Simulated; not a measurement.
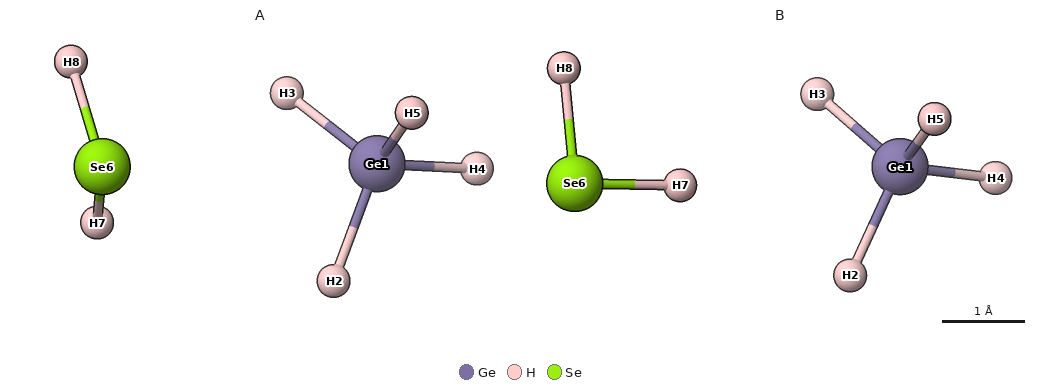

Two geometries of GeH6Se (coarse preliminary run), drawn at one scale. One is the start of a relaxation, the other its converged end. A ball-and-stick model, seen at a tilt.

The calculation used RKS PBE-D4/def2-SVP. Set-up: force threshold 0.03 eV/Å; at most 250 steps.

### Which of the two is the end point?

Structure A is the relaxed one. The atom that moves furthest after the best rigid fit is H7 (0.99 Å). By element the largest moves are H 0.99 Å, Se 0.67 Å, Ge 0.09 Å. Near-neighbour distances that change, for instance: Ge1–H4 1.482 → 1.552 Å, Ge1–H2 1.485 → 1.548 Å, Se6–H7 1.440 → 1.484 Å. After 12 accepted moves (14 points after the start) the energy has fallen by 0.238 eV. The largest force component goes from 1.2 to 0.014 eV/Å. The line search rejected the trial steps at points 4, 10 of the run. The forces were under the threshold at step 2, but the run went on from there. The run took 5.5 s on 4 threads of AMD EPYC 9R45 96-Core (shared host).

Limits of the set-up: the start holds two separate molecules, 2.6 Å apart at their closest, whose relative position is a soft coordinate.
